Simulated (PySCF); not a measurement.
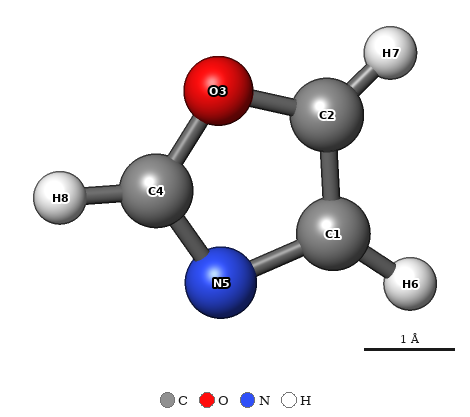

Fig. 1: The structure (ball-and-stick view, seen at a tilt; atoms are numbered from 1 in the order of the input). Bond lengths as drawn: C–C 1.37 Å, C–H 1.01 to 1.11 Å, C–N 1.33 to 1.38 Å and C–O 1.31 to 1.32 Å.

# NMR shielding calculation of C₃H₃NO

C₃H₃NO, SMILES c1cocn1, computed with GIAO PBE0/pcSseg-1 NMR shielding, non-relativistic, gas phase (PySCF 2.14.0).

The geometry comes from this level: GFN2-xTB, MD frame at 10500 fs, 500 K. Figures and captions count atoms from 1; the log counts them from 0 in places.

**Input**
```
{"job": {"kind": "nmr", "xc": "PBE0", "basis": "pcSseg-1", "pop": false}, "charge": 0, "multiplicity": 1}
C     -3.512289     0.296703     5.748503
C     -2.297343     0.126682     5.143112
O     -2.049414     1.159696     4.372025
C     -3.126731     1.923252     4.428963
N     -4.057604     1.469204     5.266565
H     -4.038307    -0.381801     6.444391
H     -1.741004    -0.713198     5.169115
H     -3.245005     2.847180     3.842050
```

The first line tells a small driver script what to run in PySCF; the rest is the geometry in Å.

Launch command:
```bash
OMP_NUM_THREADS=1 python <driver script> task.json out
```

**Output**
```
coarse grid: 7272 points
cycle   1  E = -245.6772944763  dE =  1.080e+00  |g| = 4.295e-01  |ddm| = 2.636e+00
cycle   2  E = -245.6394327983  dE =  3.786e-02  |g| = 6.201e-01  |ddm| = 6.828e-01
cycle   3  E = -245.7159950090  dE = -7.656e-02  |g| = 7.666e-02  |ddm| = 3.974e-01
cycle   4  E = -245.7166651978  dE = -6.702e-04  |g| = 5.302e-02  |ddm| = 7.468e-02
cycle   5  E = -245.7172040261  dE = -5.388e-04  |g| = 9.159e-03  |ddm| = 3.590e-02
cycle   6  E = -245.7172173492  dE = -1.332e-05  |g| = 4.452e-03  |ddm| = 9.300e-03
cycle   7  E = -245.7172220613  dE = -4.712e-06  |g| = 8.574e-04  |ddm| = 3.869e-03
final grid: 71944 points
cycle   8  E = -245.7554401681  dE = -1.236e-05  |g| = 9.399e-03  |ddm| = 1.751e-02
cycle   9  E = -245.7554049757  dE =  3.519e-05  |g| = 1.646e-02  |ddm| = 1.469e-02
cycle  10  E = -245.7554557619  dE = -5.079e-05  |g| = 1.888e-03  |ddm| = 1.033e-02
cycle  11  E = -245.7554565942  dE = -8.322e-07  |g| = 3.318e-04  |ddm| = 1.488e-03
cycle  12  E = -245.7554566141  dE = -1.993e-08  |g| = 9.422e-05  |ddm| = 2.501e-04
cycle  13  E = -245.7554566160  dE = -1.874e-09  |g| = 2.248e-05  |ddm| = 7.634e-05
cycle  14  E = -245.7554566161  dE = -7.248e-11  |g| = 1.212e-05  |ddm| = 2.065e-05
```

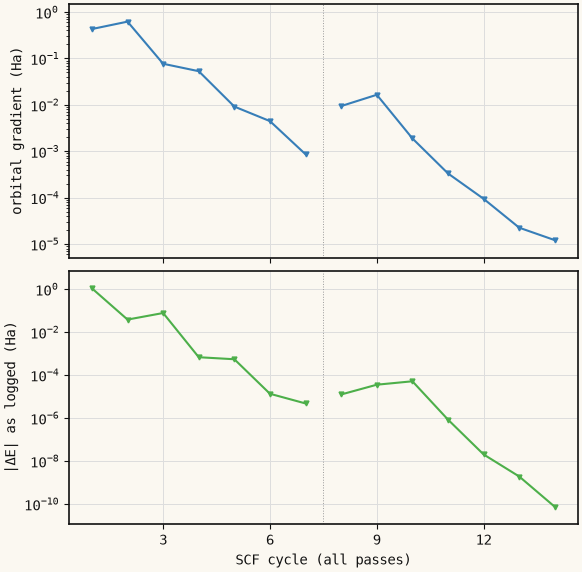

Fig. 2: Convergence of the self-consistent field: orbital gradient and size of the energy change against the SCF cycle. The dotted line marks the change from a coarse to the final integration grid. The first 7 cycles use a coarse grid, the final grid takes over at cycle 8, and the field converges after 14 cycles in all.

```
converged SCF energy = -245.7554566161

GIAO shielding tensors (ppm)
atom      isotropic    diamagn.    paramagn.     s11        s22        s33       span
  0 C       41.719     270.935    -229.216    -56.419     52.664    128.914    185.333
  1 C       46.817     240.819    -194.002    -46.319     62.561    124.209    170.528
  2 O       30.841     395.068    -364.227   -146.838    -30.811    270.174    417.011
  3 C       26.113     246.666    -220.553    -58.007     47.523     88.823    146.830
  4 N      -59.026     342.688    -401.713   -278.011   -135.710    236.645    514.656
  5 H       23.267      28.359      -5.093     21.543     23.041     25.215      3.672
  6 H       24.856      32.685      -7.829     23.177     24.245     27.146      3.968
  7 H       22.957      28.405      -5.448     19.380     24.191     25.301      5.921
```

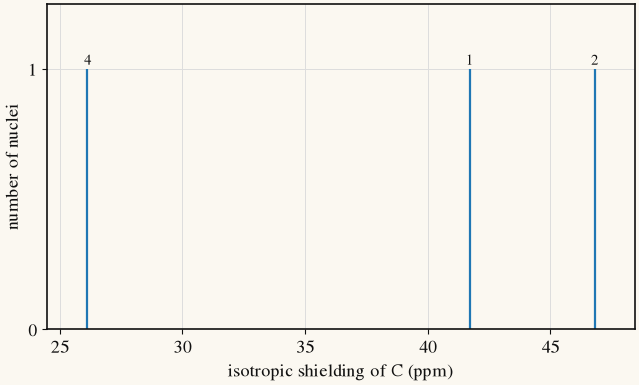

Fig. 3: Isotropic shieldings of the carbon nuclei in this fixed geometry, labelled by atom number; shielding grows to the right, so chemical shift grows to the left. The least shielded is C4 (26.1 ppm), the most shielded C2 (46.8 ppm).

**Summary**

```json
{"quantity": "outcome", "value": "converged"}
{"quantity": "total energy", "value": "−245.755457 hartree"}
{"quantity": "HOMO", "value": "−7.27 eV"}
{"quantity": "LUMO", "value": "−0.17 eV"}
{"quantity": "dipole moment", "value": "1.71 D"}
{"quantity": "isotropic shielding, C", "value": "26.1 to 46.8 ppm"}
{"quantity": "isotropic shielding, O", "value": "30.8 ppm"}
{"quantity": "isotropic shielding, N", "value": "−59.0 ppm"}
{"quantity": "isotropic shielding, H", "value": "23.0 to 24.9 ppm"}
{"quantity": "hardware", "value": "1 CPU thread, shared host"}
{"quantity": "wall time", "value": "3.4 s"}
{"quantity": "peak memory", "value": "0.47 GiB"}
```

Hardware: one thread of Intel Xeon 6985P-C. The machine was shared with other jobs.
